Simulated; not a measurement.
# Match the bands to the compounds

BN, AlN and GaN in single layers of one structure, each computed with PBE. They differ in one element alone, B, Al and Ga, which stand in one column of the periodic table. Each panel has its zero at its own valence-band top.

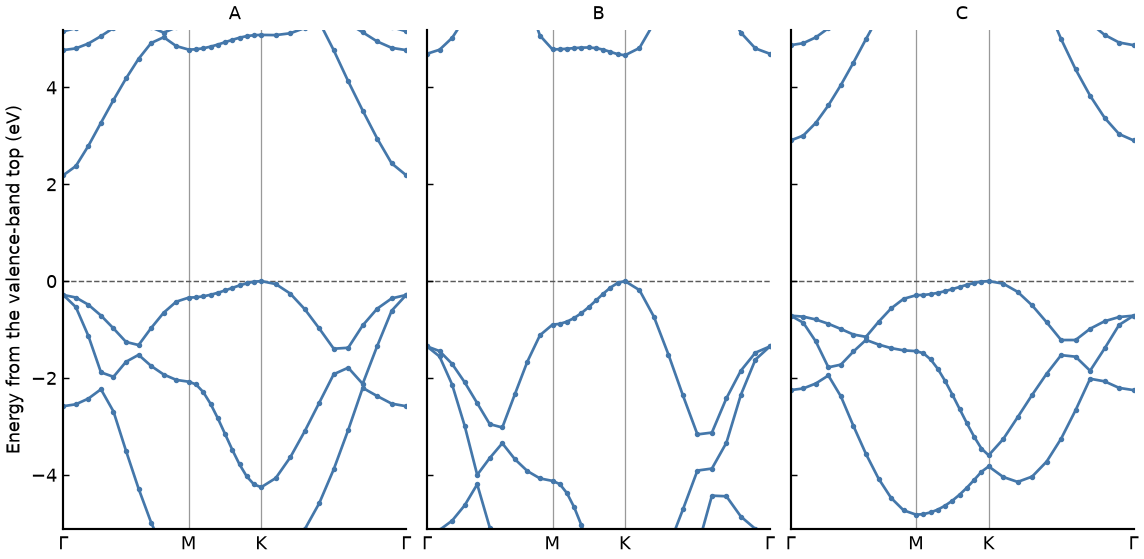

**Which panel shows which compound? The gap falls down the column in these runs.**

A is GaN, B is BN and C is AlN.

```
compound  a (Å)  gap on the path (eV)      kind  valence top  conduction bottom
      BN   2.51                  4.66    direct            K                  K
     AlN   3.13                  2.91  indirect            K                  Γ
     GaN   3.21                  2.19  indirect            K                  Γ
```

BN is direct, AlN is indirect and GaN is indirect.

Run times and hardware (SCF and bands, PBE, 2 atoms, k-mesh 9×9×1, cutoff 420 eV), all on 4 threads of Arm Neoverse V1, shared host:

| formula | wall time |
| --- | --- |
| BN | 1.4 s |
| AlN | 1.8 s |
| GaN | 2.4 s |
